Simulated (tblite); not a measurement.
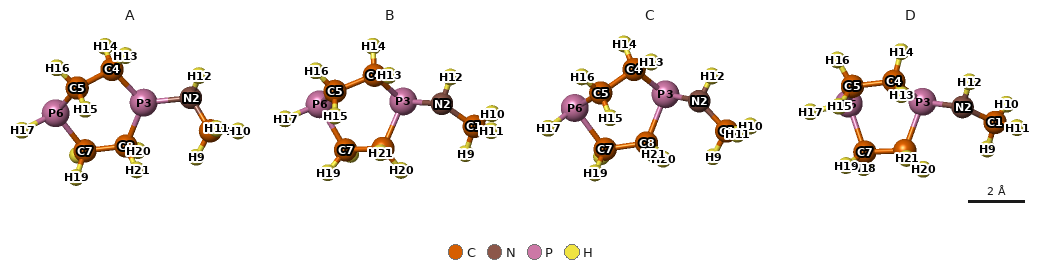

4 geometries from one relaxation of C5H13NP2, in shuffled order. The picture is a ball-and-stick view, seen at a tilt.

Computed with tblite 0.8.0, GFN2-xTB geometry optimisation, gas phase. 

Order the frames from highest to lowest energy.

Answer. A, C, B, D. They are steps 0, 33, 98, 148, at +3.792 eV, +0.341 eV, +0.141 eV relative to the last. The energy falls by 3.792 eV in 148 geometry steps. The atom that moves furthest after the best rigid fit is H13 (1.50 Å). Largest moves by element: H 1.50 Å, P 0.93 Å, C 0.73 Å, N 0.69 Å. Among the contacts that change: P3–P6 3.174 → 2.738 Å, P3–C8 1.792 → 1.862 Å, P6–H17 1.462 → 1.409 Å, C7–C8 1.483 → 1.530 Å. Bond angles that change, for instance: C4–P3–C8 119.9° → 96.7°, N2–P3–C4 118.7° → 95.8°, N2–P3–C8 119.3° → 97.6°. Groups turn about C4–C5 by about 45°, P6–C7 by about 20°. Cost: 1.3 s on 1 thread of Arm Neoverse V1 (shared host).
